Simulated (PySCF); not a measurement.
**C$_{6}$H$_{9}$NO: excited-state calculation**

C$_{6}$H$_{9}$NO, SMILES C=CC(C=C)C(N)=O, computed with TDA PBE0/def2-SVP, vertical, gas phase, core orbitals frozen in the response (PySCF 2.14.0).

The run did not end well. The geometry comes from this level: GFN2-xTB.

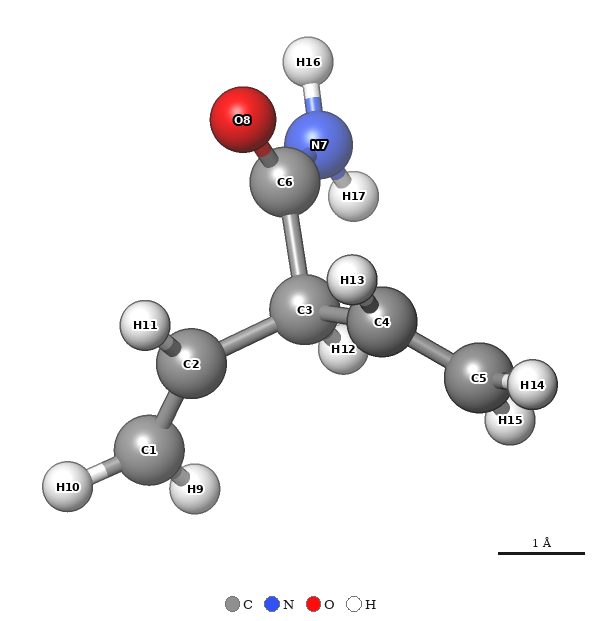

The input geometry (ball-and-stick view, seen at a tilt; atoms are numbered from 1 in the order of the input).

**Input file**
```
{"job": {"kind": "uv", "xc": "PBE0", "basis": "def2-SVP", "nstates": 6, "ntriplets": 0, "tda": true, "max_iter": 3, "scf": {"max_cycle": 53}}, "charge": 0, "multiplicity": 1}
C     -1.389192    -1.994881     0.525755
C     -0.568533    -1.342022    -0.274095
C      0.005543     0.011364     0.036091
C     -0.440055     1.006541    -0.997517
C     -1.168150     2.073050    -0.729863
C      1.532491    -0.094965    -0.039033
N      2.168675     0.225335     1.110490
O      2.126007    -0.434737    -1.034499
H     -1.713462    -1.585363     1.469245
H     -1.779591    -2.964578     0.268991
H     -0.248284    -1.761811    -1.216974
H     -0.311429     0.334536     1.031403
H     -0.106798     0.790362    -2.002552
H     -1.465966     2.763737    -1.499902
H     -1.505308     2.299225     0.269226
H      3.174346     0.176916     1.131966
H      1.682708     0.509320     1.941357
```

The first line tells a small driver script what to run in PySCF; the rest is the geometry in Å.

Command:
```bash
OMP_NUM_THREADS=1 python <driver script> task.json out
```

**What the program printed**
```
final grid: 137800 points
cycle   1  E = -363.1480220226  dE =  1.186e+00  |g| = 8.578e-01  |ddm| = 4.343e+00
cycle   2  E = -362.6809845178  dE =  4.670e-01  |g| = 1.747e+00  |ddm| = 3.539e+00
cycle   3  E = -363.2969503598  dE = -6.160e-01  |g| = 2.115e-01  |ddm| = 2.728e+00
cycle   4  E = -363.3067036993  dE = -9.753e-03  |g| = 6.681e-02  |ddm| = 2.527e-01
cycle   5  E = -363.3075602013  dE = -8.565e-04  |g| = 2.202e-02  |ddm| = 6.444e-02
cycle   6  E = -363.3076715138  dE = -1.113e-04  |g| = 4.461e-03  |ddm| = 2.456e-02
cycle   7  E = -363.3076747544  dE = -3.241e-06  |g| = 2.539e-03  |ddm| = 6.875e-03
cycle   8  E = -363.3076763563  dE = -1.602e-06  |g| = 4.529e-04  |ddm| = 2.569e-03
cycle   9  E = -363.3076764028  dE = -4.647e-08  |g| = 1.541e-04  |ddm| = 9.125e-04
cycle  10  E = -363.3076764083  dE = -5.540e-09  |g| = 2.868e-05  |ddm| = 1.881e-04
cycle  11  E = -363.3076764085  dE = -2.012e-10  |g| = 4.511e-06  |ddm| = 6.127e-05
converged SCF energy = -363.3076764085

Static polarisability (au): isotropic 71.328, principal 63.734 73.800 76.449

Singlet excitations
state   eV       nm        f      main configurations
  1   5.7119    217.1   0.01019   H->L+1 0.83, H->L+3 0.09
  2   6.0894    203.6   0.04200   H->L 0.92
  3   6.7413    183.9   0.09310   H-1->L 0.60, H-3->L+1 0.22, H->L+3 0.08
  4   6.8224    181.7   0.00448   H-2->L 0.92
  5   6.8912    179.9   0.01282   H-1->L+1 0.63, H-3->L 0.34
  6   7.3499    168.7   0.00567   H->L+2 0.91
```

**Outcome**

```csv
quantity,value
outcome,not converged
total energy,−363.307676 hartree
HOMO,−7.03 eV
LUMO,0.05 eV
dipole moment,3.48 D
mean polarisability,71.33 a.u.
lowest excitation,5.71 eV
hardware,"1 CPU thread, shared host"
wall time,25 s
peak memory,0.65 GiB
```

Some settings of this run were drawn to be unusual or wrong. The run did not converge. At least one of its steps failed, so the values that rest on that step are not results. Checks after the run noted: response equations did not converge.

Hardware used: one thread of Intel Xeon Platinum 8375C. The machine was shared with other jobs.
